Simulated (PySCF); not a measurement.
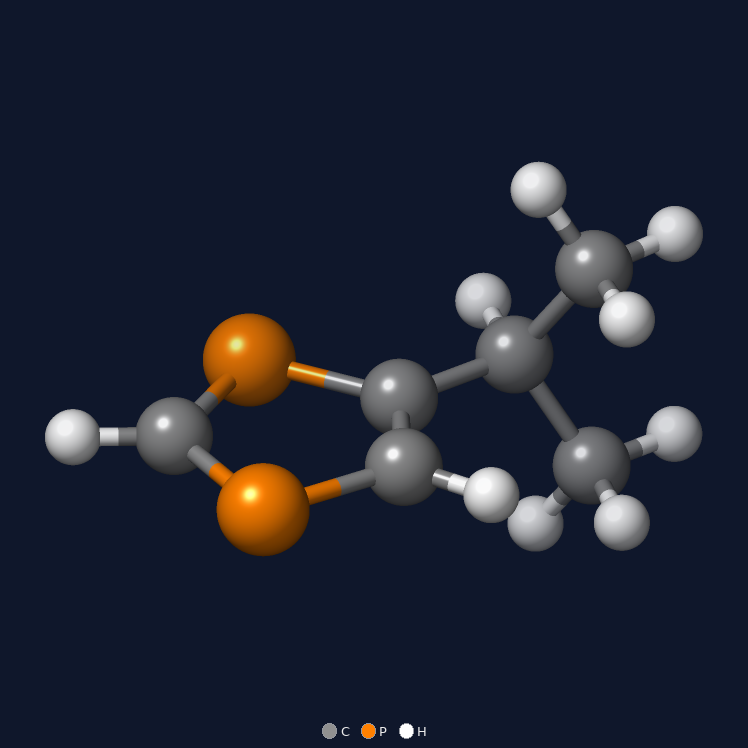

State: charge −1, singlet. The computed structure is the end point of a GFN2-xTB optimisation. No frequency run is at hand to confirm it as a minimum. Properties computed with B3LYP/def2-SVPD, gas phase (PySCF 2.14.0).

What does the calculation give?

The species is C6H9P2(-) (`CC(C)c1c[p-]cp1`).
- HOMO energy (Kohn–Sham orbital): −0.63 eV
- mean static polarisability: 136.3 bohr³

The geometry is semi-empirical. Around P such bond lengths and angles can be off by a tenth of an ångström or more and by several degrees, and values that hang on the shape move with them.

Timing: the TDDFT B3LYP/def2-SVPD run behind this (17 atoms in its input) took 1.8 min of wall time on one thread (processor not recorded).
